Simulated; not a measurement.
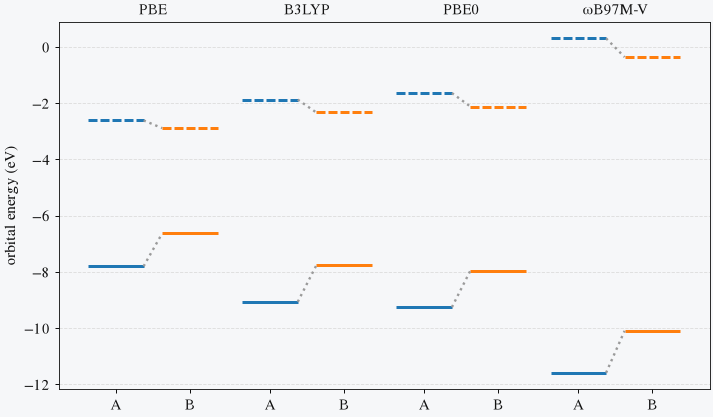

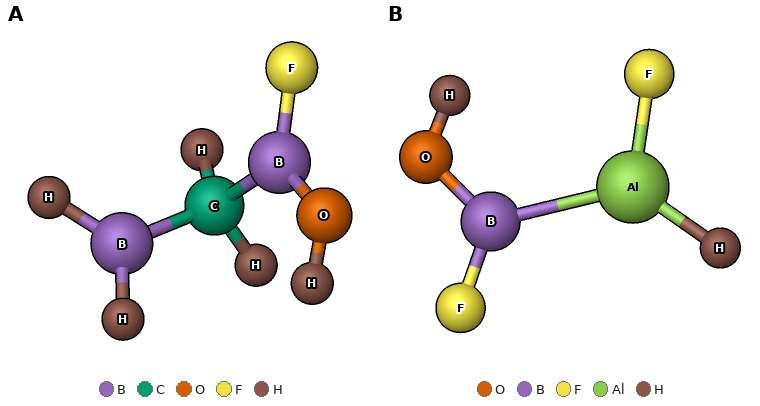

One change: A, CH₅B₂FO (SMILES BCB(O)F), becomes B, AlBH₂OF₂ (SMILES O[B](F)[AlH][F]). CH₄B (bound through C) on B is replaced by AlHF (bound through Al). HOMO (solid) and LUMO (dashed) computed in def2-TZVPP at PBE0-D4/def2-TZVP geometries, both minima by their frequencies, gas phase. Empty levels above zero depend strongly on the basis.

> What does the change do to HOMO and LUMO?

PBE: the HOMO rises by 1.17 eV, the LUMO falls by 0.27 eV, and the separation goes from 5.19 to 3.75 eV. B3LYP: the HOMO rises by 1.29 eV, the LUMO falls by 0.46 eV, and the separation goes from 7.19 to 5.44 eV. PBE0: the HOMO rises by 1.30 eV, the LUMO falls by 0.48 eV, and the separation goes from 7.61 to 5.83 eV. ωB97M-V: the HOMO rises by 1.49 eV, the LUMO falls by 0.67 eV, and the separation goes from 11.89 to 9.74 eV.

> Do the functionals agree on the effect?

They agree on the direction for both levels; the HOMO shift lies between 1.17 and 1.49 eV and the LUMO shift between −0.67 and −0.27 eV, while the separations themselves differ by up to 6.7 eV between functionals.

Caveats: one conformer of each flexible molecule.
